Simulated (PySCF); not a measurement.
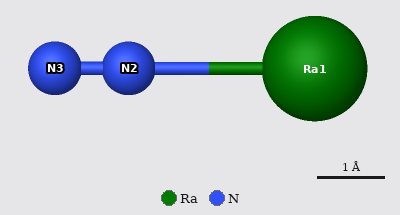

RaN$_{2}$ (charge +2), before the relaxation. A ball-and-stick model, seen face on.

The calculation used RKS r2SCAN, Ra CRENBL with ECP78, N def2-SVP; non-relativistic Hamiltonian with scalar-relativistic core potentials; density fitting (PySCF 2.14.0).

Input
```
mol = gto.M(atom='''
Ra     0.00000     0.00000    -0.37024
N      0.00000     0.00000     2.43306
N      0.00000     0.00000     3.54306''',
    basis={'Ra': 'CRENBL', 'N': 'def2-SVP'},
    ecp={'Ra': 'CRENBL'},
    charge=2, spin=0)
mf = dft.RKS(mol, xc='R2SCAN')
mf.grids.atom_grid = (50, 194)  # f atoms: at least (60, 302), unpruned
mf = mf.density_fit()  # Ra AutoAux, N def2-universal-JKFIT
mf.conv_tol = 1e-08; mf.max_cycle = 55
mf.kernel(dm0)
# quasi-Newton relaxation in Cartesian coordinates to a largest gradient under 0.00045 Eh/bohr, steps kept in the point group
```

Run as
```bash
OMP_NUM_THREADS=2 python run.py
```

### What does the optimiser find from here?

The atom that moves furthest after the best rigid fit is Ra1 (0.13 Å). By element the largest moves are Ra 0.13 Å, N 0.07 Å. Some distances before and after: Ra1–N2 2.803 → 3.001 Å, N2–N3 1.110 → 1.104 Å. Over 5 geometry steps the energy falls by 1.29 kcal/mol. The largest force component goes from 1.5 to 0.0024 eV/Å.

Step by step:

```csv
step,"E − E(0), kcal/mol","largest force component, eV/Å"
0,0.00,1.5043
1,-0.38,1.5584
2,-0.96,0.5627
3,-1.26,0.0722
4,-1.28,0.0287
5,-1.29,0.0024
```

Final geometry:

```xyz
3

Ra    0.0000    0.0000   -0.4999
N     0.0000    0.0000    2.5011
N     0.0000    0.0000    3.6047
```

After the run, drawn alike:

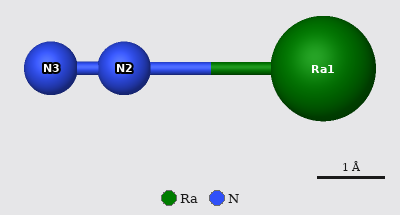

Timing: the PySCF run behind this (3 atoms in its input) took 16 s of wall time on 2 threads of AMD EPYC 7571. The host was shared with other jobs.
